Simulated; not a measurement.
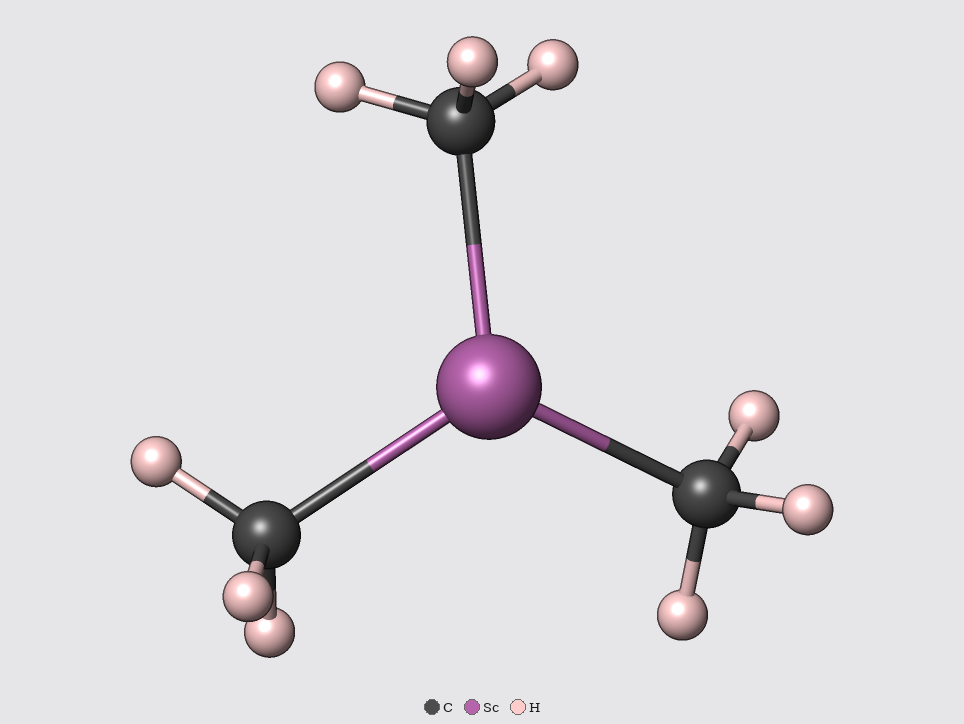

The species is neutral and a spin singlet. Harmonic vibrations computed with RKS PBE0-D4/def2-TZVP at a stationary point of the same level.

Q: Minimum or transition state?

A: A minimum: no imaginary frequency, and the lowest mode lies at 26 cm⁻¹.

Q: How many vibrational modes are there, and where do they lie?

A: 33 modes: 26, 35, 45, 58, 123, 123, 349, 353, 354, 404, 436, 436, 475, 558, 559, 1148, 1148, 1155, 1414, 1418, 1418, 1422, 1422, 1424, 2990, 2991, 2993, 3064, 3065, 3067, 3081, 3083, 3084 cm⁻¹.

Timing: the PBE0-D4/def2-TZVP vibrational analysis behind this (13 atoms in its input) took 3.1 min of wall time on 4 threads of Intel Xeon Platinum 8259CL. The host was shared, and the program was a development build.
